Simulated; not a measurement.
## H on Pt(111): change of the work function

Wanted: Δφ(θ) for H/Pt(111), starting from the hcp site.

Program: an electronic-structure code. Level of theory: plane-wave DFT, PBE, built-in PAW, in the first sound run; inputs show where later runs differ. Results are calculated unless marked as measured.

**1. Set-up**

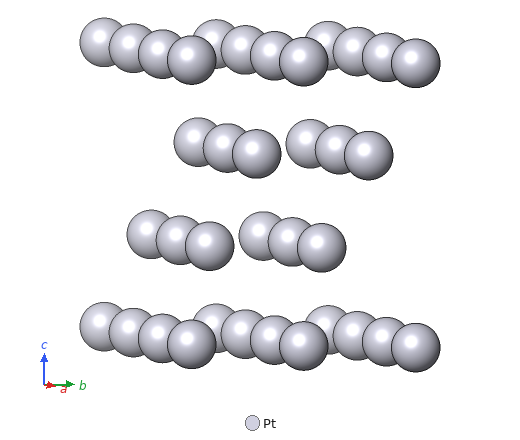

The cell as given, from the side, with the c axis up (platinum light grey). 3×2×1 cells are drawn. Some periodic images of atoms are drawn too.

The cell holds 4 atoms: 4 Pt. Cell: a = 2.772 Å, b = 2.772 Å, c = 24.790 Å, α = 90.0°, β = 90.0°, γ = 60.0°. Vacuum lies along c.

**2. The clean slab**

The bare slab comes first, as the zero from which every change is counted. The two lowest layers are held at bulk places and the upper ones relax. The dipole correction removes the false field that a one-sided slab makes across the periodic vacuum, so each face gets a flat vacuum level of its own.

Contents of input.yaml:

```yaml
crystal:
  lattice:
    - [2.7718585823, 0.0, 0.0]
    - [1.3859292911, 2.4004999479, 0.0]
    - [0.0, 0.0, 24.7896391657]
  atoms:
    - { symbol: Pt, position: [0.0, 0.0, 0.3630549013] }
    - { symbol: Pt, position: [0.3333333333, 0.3333333333, 0.4543516338] }
    - { symbol: Pt, position: [0.6666666667, 0.6666666667, 0.5456483662] }
    - { symbol: Pt, position: [0.0, 0.0, 0.6369450987] }
kpoints:
  mp_grid: { grid: [12, 12, 1] }
hamiltonian:
  xc: pbe
scf:
  occupations: { method: fermi_dirac, width: 0.1 }
  convergence: { dr2_threshold: 1.0e-08 }
efield:
  axis: 3
  dipole_correction: true
  ramp_position: 0.97
  ramp_width: 0.06
relax:
  f_tol: 0.02
  max_steps: 60
  constraints: [{ sites: [0, 1] }]
output:
  write_potential: true
  write_density: true
  volumetric_format: npy
```

Started as:

```console
$ dft run input.yaml --threads 4 --pin off --max-ram 12288MiB --backend cpu --events-out ev --progress --plain --runs-dir out
```

Numbers of over 12 decimals in the logs are rounded to 6 here.

Log:

```text
Engine: dft, aarch64-unknown-linux-gnu
Pseudopotentials: kind: paw
Pseudopotential: Pt, paw, valence charge 18, recommended cutoff 420 eV (normal), Pt.paw
Functional definition: PBE
  parameter kappa = 0.804
  parameter beta = 0.066725
  exchange = pbe_x(kappa = kappa, mu = beta*pi^2/3)
  correlation = pbe_c(beta = beta)
Crystal: 4 atoms, lattice volume = 164.946 Å³
Basis set: ecut = 420 eV, 3263 PW (Γ), exchange–correlation on 40×40×360 points (8 copies of the dense FFT grid, shifted against one another)
Bands: 44, of which v1, the nominal top of the filled ones, is band 36 counted from 1 (35 counted from 0)
Symmetry: 6 space group operations
k-points: 19 of 144 (time reversal used)
Non-local potential: Pt, projectors of the file, l = 0: 3, l = 1: 2, l = 2: 2, l = 3: 1
PAW form: soft (Blöchl's): semilocal exchange-correlation on the pseudo side does not see the compensation charge
PAW one-centre angular grid: Pt, 590 points (default); XC on 64 Gauss nodes
Initial density: superposition of atomic densities (neutral atoms: chi_scale 0, normalization atom), corrected by the library's trained network
Initial wavefunctions: pseudopotential atomic-orbital guess
Functional: x = pbe(κ = 0.804, μ = 0.219515), c = pbe(β = 0.066725)
SCF iter   1: F=—  HF=-50090.991717 eV  |F-HF|=—  |Δ(HF+E_count)|=         —  Δρ=5.75e-3  dr2=3.09e-1  ethr=1.77e-3  p=-0.000 e·Å  D=-7.16e-15 V/Å  ΔV_dip=0.00 eV  dr2_dipole=3.81e-7  V_vac-E_F(+/−)=5.23/5.23 eV  ⟨swp⟩=8.8  Hψ=3876  notcnv=0  defer=3
efield: sawtooth ramp at fractional position 0.9700 (set: `efield.ramp_position`, or a place that a band, a saddle search or an elastic batch's reference lends), width 0.0600; the density the first Hamiltonian is built on has a dipole p = -0.000 e·Å; the dipole correction subtracts the counter field D = -7.16e-15 V/Å, which shifts the + side's vacuum level by +0.00 eV against the − side's; the planar-averaged density in the ramp window peaks in size at 7.4e-6 e/Å³
preconditioner: auto → LDOS  [metal: Δε(μ)=0.021 eV  Ē_g=7.789 eV  σ=0.100 eV  W_gap=0.05  n_scr=18 (ndim 8)  ℏωp=18.3 eV  f_vac=0.582  D(μ)=6.47/eV (n_scr^D=38)  β→1.0]
SCF iter   2: F=—  HF=-50090.990102 eV  |F-HF|=—  |Δ(HF+E_count)|=   1.61e-3  Δρ=3.29e-3  dr2=3.42e-2  ethr=4.29e-4  p=-0.000 e·Å  D=-9.35e-6 V/Å  ΔV_dip=0.00 eV  dr2_dipole=9.91e-8  V_vac-E_F(+/−)=5.71/5.71 eV  ⟨swp⟩=2.5  Hψ=1067  notcnv=0  defer=17
SCF iter   3: F=—  HF=-50090.987444 eV  |F-HF|=—  |Δ(HF+E_count)|=   2.66e-3  Δρ=1.41e-3  dr2=2.98e-2  ethr=4.75e-5  p=0.000 e·Å  D=7.75e-6 V/Å  ΔV_dip=-0.00 eV  dr2_dipole=2.74e-8  V_vac-E_F(+/−)=5.60/5.60 eV  ⟨swp⟩=2.6  Hψ=1528  notcnv=0  defer=17
SCF iter   4: F=—  HF=-50090.985222 eV  |F-HF|=—  |Δ(HF+E_count)|=   2.22e-3  Δρ=6.04e-4  dr2=1.66e-3  ethr=4.14e-5  p=-0.000 e·Å  D=-5.42e-7 V/Å  ΔV_dip=0.00 eV  dr2_dipole=9.16e-11  V_vac-E_F(+/−)=5.69/5.69 eV  ⟨swp⟩=2.1  Hψ=1183  notcnv=0  defer=17
SCF iter   5: F=—  HF=-50090.985125 eV  |F-HF|=—  |Δ(HF+E_count)|=   9.70e-5  Δρ=2.71e-4  dr2=8.45e-5  ethr=2.30e-6  p=-0.000 e·Å  D=-3.90e-7 V/Å  ΔV_dip=0.00 eV  dr2_dipole=9.10e-10  V_vac-E_F(+/−)=5.68/5.68 eV  ⟨swp⟩=2.7  Hψ=1289  notcnv=0  defer=17
SCF iter   6: F=—  HF=-50090.985171 eV  |F-HF|=—  |Δ(HF+E_count)|=   4.56e-5  Δρ=4.16e-5  dr2=6.87e-6  ethr=1.17e-7  p=-0.000 e·Å  D=-3.58e-7 V/Å  ΔV_dip=0.00 eV  dr2_dipole=4.46e-10  V_vac-E_F(+/−)=5.66/5.66 eV  ⟨swp⟩=2.3  Hψ=1289  notcnv=0  defer=17
SCF iter   7: F=—  HF=-50090.985173 eV  |F-HF|=—  |Δ(HF+E_count)|=   1.85e-6  Δρ=1.19e-5  dr2=1.38e-7  ethr=9.54e-9  p=-0.000 e·Å  D=-5.42e-8 V/Å  ΔV_dip=0.00 eV  dr2_dipole=9.52e-11  V_vac-E_F(+/−)=5.66/5.66 eV  ⟨swp⟩=2.1  Hψ=1237  notcnv=0  defer=15
SCF iter   8: F=-50090.985173 eV  HF=-50090.985173 eV  |F-HF|=5.49e-8  |Δ(HF+E_count)|=   2.85e-7  Δρ=3.95e-6  dr2=8.81e-9  ethr=1.39e-11  p=-0.000 e·Å  D=-3.69e-9 V/Å  ΔV_dip=0.00 eV  dr2_dipole=1.60e-11  V_vac-E_F(+/−)=5.66/5.66 eV  ⟨swp⟩=8.6  Hψ=6861  notcnv=0
SCF 1 converged in 8 iterations: F = -50090.985173 eV  dr2 = 8.81e-9
  greatest PAW one-centre occupation: 1.000 electrons in one spin orbital (limit 2), on the Pt atom at site 2 (counted from 0), in its partial waves of l = 0
relax step   1: F+E_penalty+E_count = -50090.98517332 eV  Δ(F+E_penalty+E_count) = +0.000e0 eV  max|allowed force component| = 4.882e-1 eV/Å  Δτ_max = 0.0000 Å  (8 SCF iters, accepted)
Initial density: handed on by an earlier stage of this run
Initial wavefunctions: those handed on with the density
iter 1 solved again at ethr=6.41e-4 eV; its pass at ethr=3.10e-3 eV (dr2=4.62e-1 eV) is discarded
SCF iter   1: F=—  HF=-50091.029097 eV  |F-HF|=—  |Δ(HF+E_count)|=         —  Δρ=1.16e-2  dr2=4.80e-1  ethr=6.41e-4  p=0.000 e·Å  D=2.66e-7 V/Å  ΔV_dip=-0.00 eV  dr2_dipole=1.45e-1  V_vac-E_F(+/−)=5.71/5.71 eV  ⟨swp⟩=1.3  Hψ=3370  notcnv=0  defer=8
efield: sawtooth ramp at fractional position 0.9700 (set: `efield.ramp_position`, or a place that a band, a saddle search or an elastic batch's reference lends), width 0.0600; the density the first Hamiltonian is built on has a dipole p = 0.000 e·Å; the dipole correction subtracts the counter field D = 2.66e-7 V/Å, which shifts the + side's vacuum level by -0.00 eV against the − side's; the planar-averaged density in the ramp window peaks in size at 3.0e-6 e/Å³
preconditioner: auto → LDOS  [metal: Δε(μ)=0.019 eV  Ē_g=7.721 eV  σ=0.100 eV  W_gap=0.05  n_scr=18 (ndim 8)  ℏωp=18.3 eV  f_vac=0.575  D(μ)=6.64/eV (n_scr^D=50)  β→1.0]
SCF iter   2: F=—  HF=-50091.023852 eV  |F-HF|=—  |Δ(HF+E_count)|=   5.24e-3  Δρ=5.67e-3  dr2=1.45e-1  ethr=6.41e-4  p=0.004 e·Å  D=4.87e-3 V/Å  ΔV_dip=-0.12 eV  dr2_dipole=2.41e-2  V_vac-E_F(+/−)=5.55/5.67 eV  ⟨swp⟩=2.2  Hψ=1413  notcnv=0  defer=8
SCF iter   3: F=—  HF=-50091.004026 eV  |F-HF|=—  |Δ(HF+E_count)|=   1.98e-2  Δρ=2.86e-3  dr2=4.20e-2  ethr=2.02e-4  p=-0.007 e·Å  D=-7.20e-3 V/Å  ΔV_dip=0.18 eV  dr2_dipole=8.42e-5  V_vac-E_F(+/−)=5.86/5.68 eV  ⟨swp⟩=2.5  Hψ=1442  notcnv=0  defer=8
SCF iter   4: F=—  HF=-50090.997103 eV  |F-HF|=—  |Δ(HF+E_count)|=   6.92e-3  Δρ=9.64e-4  dr2=2.01e-3  ethr=5.84e-5  p=-0.003 e·Å  D=-3.38e-3 V/Å  ΔV_dip=0.08 eV  dr2_dipole=4.64e-5  V_vac-E_F(+/−)=5.76/5.68 eV  ⟨swp⟩=2.2  Hψ=1278  notcnv=0  defer=9
SCF iter   5: F=—  HF=-50090.996566 eV  |F-HF|=—  |Δ(HF+E_count)|=   5.37e-4  Δρ=2.91e-4  dr2=3.62e-4  ethr=2.79e-6  p=-0.003 e·Å  D=-2.80e-3 V/Å  ΔV_dip=0.07 eV  dr2_dipole=2.93e-5  V_vac-E_F(+/−)=5.74/5.68 eV  ⟨swp⟩=2.4  Hψ=1502  notcnv=0  defer=14
[...]
SCF iter   5: F=—  HF=-50091.007567 eV  |F-HF|=—  |Δ(HF+E_count)|=   1.08e-4  Δρ=1.80e-4  dr2=2.14e-4  ethr=1.16e-6  p=-0.001 e·Å  D=-7.97e-4 V/Å  ΔV_dip=0.02 eV  dr2_dipole=3.83e-6  V_vac-E_F(+/−)=5.69/5.67 eV  ⟨swp⟩=3.1  Hψ=1402  notcnv=0  defer=18
SCF iter   6: F=—  HF=-50091.007565 eV  |F-HF|=—  |Δ(HF+E_count)|=   1.81e-6  Δρ=9.20e-5  dr2=5.87e-5  ethr=2.97e-7  p=-0.001 e·Å  D=-1.00e-3 V/Å  ΔV_dip=0.02 eV  dr2_dipole=6.27e-8  V_vac-E_F(+/−)=5.70/5.67 eV  ⟨swp⟩=1.1  Hψ=836  notcnv=0  defer=18
SCF iter   7: F=—  HF=-50091.007553 eV  |F-HF|=—  |Δ(HF+E_count)|=   1.18e-5  Δρ=3.49e-5  dr2=1.06e-5  ethr=8.15e-8  p=-0.001 e·Å  D=-1.10e-3 V/Å  ΔV_dip=0.03 eV  dr2_dipole=8.90e-8  V_vac-E_F(+/−)=5.70/5.67 eV  ⟨swp⟩=1.2  Hψ=849  notcnv=0  defer=18
SCF iter   8: F=—  HF=-50091.007547 eV  |F-HF|=—  |Δ(HF+E_count)|=   6.41e-6  Δρ=1.21e-5  dr2=9.31e-7  ethr=1.47e-8  p=-0.001 e·Å  D=-1.07e-3 V/Å  ΔV_dip=0.03 eV  dr2_dipole=4.31e-9  V_vac-E_F(+/−)=5.70/5.67 eV  ⟨swp⟩=1.3  Hψ=862  notcnv=0  defer=18
SCF iter   9: F=—  HF=-50091.007565 eV  |F-HF|=—  |Δ(HF+E_count)|=   1.86e-5  Δρ=4.45e-6  dr2=4.79e-8  ethr=1.29e-9  p=-0.001 e·Å  D=-1.05e-3 V/Å  ΔV_dip=0.03 eV  dr2_dipole=1.77e-11  V_vac-E_F(+/−)=5.70/5.67 eV  ⟨swp⟩=2.0  Hψ=1206  notcnv=0  defer=17
SCF iter  10: F=-50091.007565 eV  HF=-50091.007565 eV  |F-HF|=8.49e-9  |Δ(HF+E_count)|=   3.09e-8  Δρ=1.25e-6  dr2=6.34e-9  ethr=1.39e-11  p=-0.001 e·Å  D=-1.05e-3 V/Å  ΔV_dip=0.03 eV  dr2_dipole=6.37e-10  V_vac-E_F(+/−)=5.70/5.67 eV  ⟨swp⟩=10.8  Hψ=6133  notcnv=0
SCF 3 converged in 10 iterations: F = -50091.007565 eV  dr2 = 6.34e-9
relax step   3: F+E_penalty+E_count = -50091.00756550 eV  Δ(F+E_penalty+E_count) = -1.103e-2 eV  max|allowed force component| = 7.115e-2 eV/Å  Δτ_max = 0.0918 Å  (10 SCF iters, accepted)
SCF iter   1: F=—  HF=-50091.008192 eV  |F-HF|=—  |Δ(HF+E_count)|=         —  Δρ=8.74e-4  dr2=5.06e-3  ethr=8.17e-5  p=-0.001 e·Å  D=-1.05e-3 V/Å  ΔV_dip=0.03 eV  dr2_dipole=1.69e-3  V_vac-E_F(+/−)=5.70/5.68 eV  ⟨swp⟩=2.1  Hψ=1462  notcnv=0  defer=18
efield: sawtooth ramp at fractional position 0.9700 (set: `efield.ramp_position`, or a place that a band, a saddle search or an elastic batch's reference lends), width 0.0600; the density the first Hamiltonian is built on has a dipole p = -0.001 e·Å; the dipole correction subtracts the counter field D = -1.05e-3 V/Å, which shifts the + side's vacuum level by +0.03 eV against the − side's; the planar-averaged density in the ramp window peaks in size at 2.0e-6 e/Å³
preconditioner: auto → LDOS  [metal: Δε(μ)=0.023 eV  Ē_g=7.759 eV  σ=0.100 eV  W_gap=0.06  n_scr=18 (ndim 8)  ℏωp=18.3 eV  f_vac=0.578  D(μ)=6.69/eV (n_scr^D=50)  β→1.0]
SCF iter   2: F=—  HF=-50091.008116 eV  |F-HF|=—  |Δ(HF+E_count)|=   7.63e-5  Δρ=3.88e-4  dr2=1.13e-3  ethr=7.03e-6  p=-0.001 e·Å  D=-6.34e-4 V/Å  ΔV_dip=0.02 eV  dr2_dipole=3.13e-4  V_vac-E_F(+/−)=5.69/5.67 eV  ⟨swp⟩=2.1  Hψ=1263  notcnv=0  defer=18
SCF iter   3: F=—  HF=-50091.008027 eV  |F-HF|=—  |Δ(HF+E_count)|=   8.81e-5  Δρ=2.54e-4  dr2=3.19e-4  ethr=1.57e-6  p=-0.002 e·Å  D=-1.78e-3 V/Å  ΔV_dip=0.04 eV  dr2_dipole=1.14e-6  V_vac-E_F(+/−)=5.72/5.67 eV  ⟨swp⟩=2.1  Hψ=1334  notcnv=0  defer=18
SCF iter   4: F=—  HF=-50091.007979 eV  |F-HF|=—  |Δ(HF+E_count)|=   4.87e-5  Δρ=5.52e-5  dr2=1.73e-5  ethr=4.43e-7  p=-0.001 e·Å  D=-1.25e-3 V/Å  ΔV_dip=0.03 eV  dr2_dipole=8.32e-7  V_vac-E_F(+/−)=5.70/5.67 eV  ⟨swp⟩=2.6  Hψ=1384  notcnv=0  defer=18
SCF iter   5: F=—  HF=-50091.007980 eV  |F-HF|=—  |Δ(HF+E_count)|=   1.25e-6  Δρ=2.60e-5  dr2=4.55e-6  ethr=2.40e-8  p=-0.001 e·Å  D=-1.28e-3 V/Å  ΔV_dip=0.03 eV  dr2_dipole=1.21e-7  V_vac-E_F(+/−)=5.70/5.67 eV  ⟨swp⟩=2.7  Hψ=1356  notcnv=0  defer=18
SCF iter   6: F=—  HF=-50091.007983 eV  |F-HF|=—  |Δ(HF+E_count)|=   2.75e-6  Δρ=1.36e-5  dr2=1.32e-6  ethr=6.32e-9  p=-0.001 e·Å  D=-1.27e-3 V/Å  ΔV_dip=0.03 eV  dr2_dipole=2.79e-9  V_vac-E_F(+/−)=5.70/5.67 eV  ⟨swp⟩=1.2  Hψ=826  notcnv=0  defer=18
SCF iter   7: F=—  HF=-50091.007983 eV  |F-HF|=—  |Δ(HF+E_count)|=   1.03e-7  Δρ=5.23e-6  dr2=2.30e-7  ethr=1.84e-9  p=-0.001 e·Å  D=-1.26e-3 V/Å  ΔV_dip=0.03 eV  dr2_dipole=3.75e-9  V_vac-E_F(+/−)=5.70/5.67 eV  ⟨swp⟩=1.2  Hψ=830  notcnv=0  defer=18
SCF iter   8: F=—  HF=-50091.007983 eV  |F-HF|=—  |Δ(HF+E_count)|=   2.13e-8  Δρ=1.98e-6  dr2=1.77e-8  ethr=3.19e-10  p=-0.001 e·Å  D=-1.27e-3 V/Å  ΔV_dip=0.03 eV  dr2_dipole=2.49e-10  V_vac-E_F(+/−)=5.70/5.67 eV  ⟨swp⟩=1.3  Hψ=909  notcnv=0  defer=18
SCF iter   9: F=-50091.007983 eV  HF=-50091.007983 eV  |F-HF|=3.28e-9  |Δ(HF+E_count)|=   1.65e-8  Δρ=5.76e-7  dr2=7.83e-10  ethr=1.39e-11  p=-0.001 e·Å  D=-1.27e-3 V/Å  ΔV_dip=0.03 eV  dr2_dipole=4.15e-12  V_vac-E_F(+/−)=5.70/5.67 eV  ⟨swp⟩=9.9  Hψ=5738  notcnv=0
SCF 4 converged in 9 iterations: F = -50091.007983 eV  dr2 = 7.83e-10
relax step   4: F+E_penalty+E_count = -50091.00798290 eV  Δ(F+E_penalty+E_count) = -4.174e-4 eV  max|allowed force component| = 3.487e-4 eV/Å  Δτ_max = 0.0131 Å  (9 SCF iters, accepted)
NSCF: frozen V_eff on 19 k-points
the band table was solved once a step of the walk had ended and its energy, with any forces and stress, was formed, with the checks that follow a solve (4584 applications of the Hamiltonian). They found nothing against the state; the energy, forces and stress were not computed again (output.eigenvalues in the input reference)
SCF converged after 9 iterations
Free energy (F): -50091.007983 eV
Harris-Foulkes:  -50091.007983 eV  (|F-HF|=3.28e-9)
Internal energy: -50090.790083 eV  (E = F + TS)
E sigma→0 (E₀):  -50090.899033 eV
Entropy (-TS):   -0.217900 eV (-54.475 meV/atom)
Fermi energy:    4.900471 eV
Dipole field:    D = -0.001269 V/Å  (p = -0.001156 e·Å, saw-weighted, corrected)
Work function:   Φ+ = 5.7030 eV   Φ− = 5.6716 eV
Levels:          The Fermi level and band energies are counted from a zero that moves with the ramp; work functions are not
--- Per-component energies (eV) ---
  E_band       = -1818.910560
  E_kinetic    = 2546.761399
  E_local      = -123966.042925  (includes V_loc(G=0)·N_el)
  E_nonlocal   = 800.189997
  E_hartree    = 60581.101335
  E_xc         = -1044.614578
  E_vxc        = -1207.827318  (∫ρ·V_xc dr)
  E_paw        = -37816.082999  (= ΣΔE_a)
  E_vpaw       = -1154.195293  (= ΣTr[D̂ρ^β])
  E_aug_tail   = 0.000812  (compensation charges beyond the density's cutoff)
  E_efield     = 0.000001  (sawtooth field / dipole correction)
  E_vefield    = 0.003642  (∫n·V_field dr)
  E_ewald      = 48807.896875
  E_smearing   = -0.217900  (= −TS)
  E_closure    = -0.000000  (closes the sum)
  Σ components = -50091.007983   (vs F -50091.007983, Δ=0.00e0)
--- Forces (eV/Å), atoms counted from 1 ---
  atom   1  Pt    -0.00000000    -0.00000000    -0.48014120
  atom   2  Pt     0.00000000    -0.00000000     0.47992532
  atom   3  Pt    -0.00000000    -0.00000000     0.00034872
  atom   4  Pt     0.00000000     0.00000000    -0.00014185
  max |Σ_I F_I| component: 9.01e-6 eV/Å
--- Band table (eV; the first three rows and the last of 19) ---
  k-point 0: bands = [... 32 lower, 3.3721, 3.7295, 3.7295, 4.4538, 4.4538, 4.4677, 4.8736, 4.8736, ... 4 higher]
  k-point 1: bands = [... 32 lower, 3.2564, 3.5694, 3.7370, 3.8498, 4.2372, 4.4477, 4.8839, 5.4119, ... 4 higher]
  k-point 2: bands = [... 32 lower, 3.0456, 3.1540, 3.4980, 3.7132, 4.4250, 4.6025, 4.9064, 6.3631, ... 4 higher]
  k-point 18: bands = [... 32 lower, 4.2535, 4.5924, 4.6084, 4.6216, 9.8513, 9.8824, 9.8903, 10.6257, ... 4 higher]
--- Relaxed structure (4 steps of the walk, 4 accepted, 0 SCFs on fresh bases) ---
  F+E_penalty+E_count = -50091.00798290 eV   max|allowed force component| = 3.487e-4 eV/Å
  atoms:
    - { symbol: Pt, position: [0.0, 0.0, 0.363055] }
    - { symbol: Pt, position: [0.333333, 0.333333, 0.454352] }
    - { symbol: Pt, position: [0.666667, 0.666667, 0.547405] }
    - { symbol: Pt, position: [1.786073762132227e-18, -8.930368810661091e-19, 0.641619] }
```

It took 18 s on 4 threads of Arm Neoverse V1, shared host; peak memory 0.48 GiB.

Relaxation path:

```
step  energy less that of the first step (eV)  largest force component (eV/Å)
   1                                   0.0000                          0.4882
   2                                  -0.0114                          0.3306
   3                                  -0.0224                          0.0711
   4                                  -0.0228                          0.0003
```

The run keeps the 6 symmetry operations that it works with, so distortions that break them were not tested.

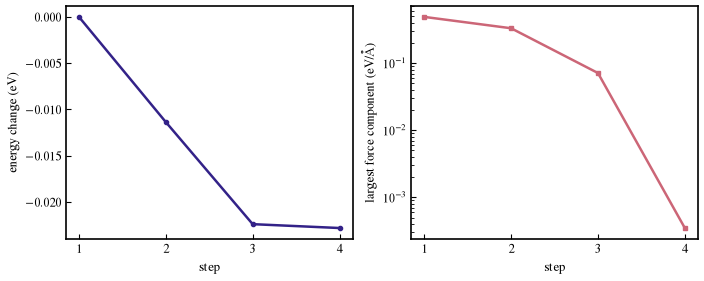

Energy and largest force along the relaxation.

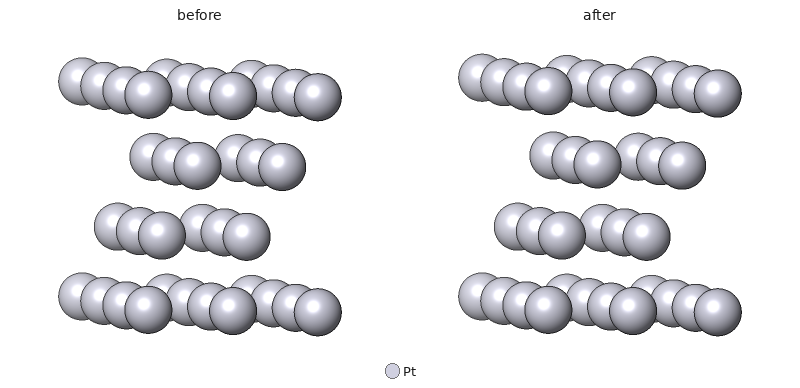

Before and after, at one scale.

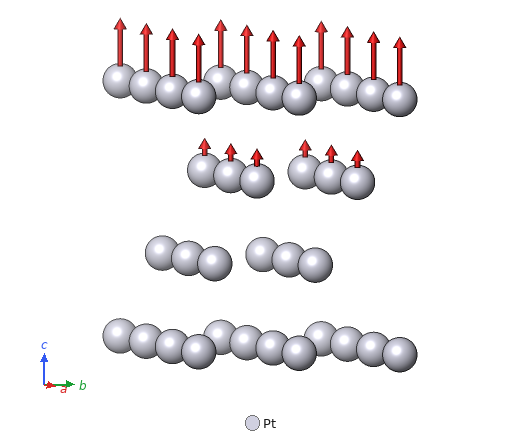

Displacements in the relaxation, exaggerated; the longest in the cell stands for 0.12 Å. 3×2×1 cells are drawn. Some periodic images of atoms are drawn too.

The atoms that moved most (Å):

```
atom     dx     dy     dz  length
 Pt4  0.000  0.000  0.116   0.116
 Pt3  0.000  0.000  0.044   0.044
```

Final coordinates:

```cif
data_structure
_symmetry_space_group_name_H-M 'P 1'
_symmetry_Int_Tables_number 1
_cell_length_a 2.7719
_cell_length_b 2.7719
_cell_length_c 24.7896
_cell_angle_alpha 90.000
_cell_angle_beta 90.000
_cell_angle_gamma 60.000
_cell_volume 164.95
loop_
_atom_site_label
_atom_site_type_symbol
_atom_site_fract_x
_atom_site_fract_y
_atom_site_fract_z
_atom_site_occupancy
Pt1 Pt 0.00000 0.00000 0.36305 1
Pt2 Pt 0.33333 0.33333 0.45435 1
Pt3 Pt 0.66667 0.66667 0.54741 1
Pt4 Pt 0.00000 0.00000 0.64162 1
```

Numbers from this step:

```
energy at zero smearing        : -50090.8990 eV
work function, upper face      : 5.703 eV
work function, lower face      : 5.672 eV
dipole along the normal        : -0.001156 e·Å
step between the vacuum levels : 0.03145 eV
```

Running mean over 2.263 Å of the planar mean; the ramp of the sawtooth is left out. Electron's electrostatic potential energy less the Fermi level against z:

```
z (Å)  electron's electrostatic potential energy less the Fermi level (eV)
    4                                                                 5.67
    5                                                                 5.67
    6                                                                 5.61
    7                                                                 4.60
    8                                                                -4.97
    9                                                                -11.6
   10                                                                -12.1
   11                                                                -12.2
   12                                                                -11.8
   13                                                                -11.9
   14                                                                -11.8
   15                                                                -11.2
   16                                                                -11.3
   17                                                                -3.69
   18                                                                 4.90
   19                                                                 5.66
   20                                                                 5.70
   21                                                                 5.70
```

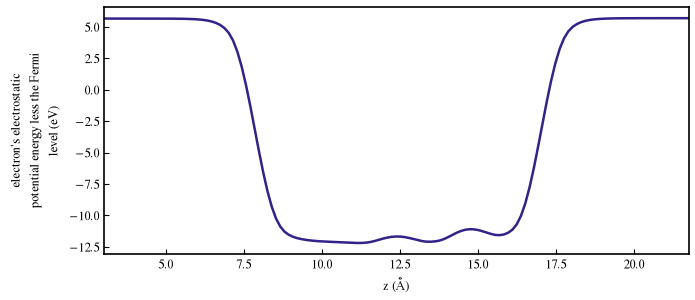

Electron's electrostatic potential energy less the Fermi level, plotted against z.

The relaxation took 4 steps and lowered the energy by 0.023 eV; the largest force on the free atoms ends at 3.5e-4 eV/Å.

The work function of the upper face is 5.70 eV.

(Continued in part 2 of 5.)

[Logs are printed without paths, hosts, clocks, repeated set-up lines and the standing remarks that a program may print on its own settings, such as how far it seeks lower states.]

[Hosts, paths, dates, database ids (printed as entryN), source tags and the programs' standing remarks are cut or masked in the printed files.]

[Maps of the electrostatic potential energy from the program leave out the sawtooth potential of an applied field or a dipole correction, so their vacuum need not be flat; planar profiles and work functions include it.]
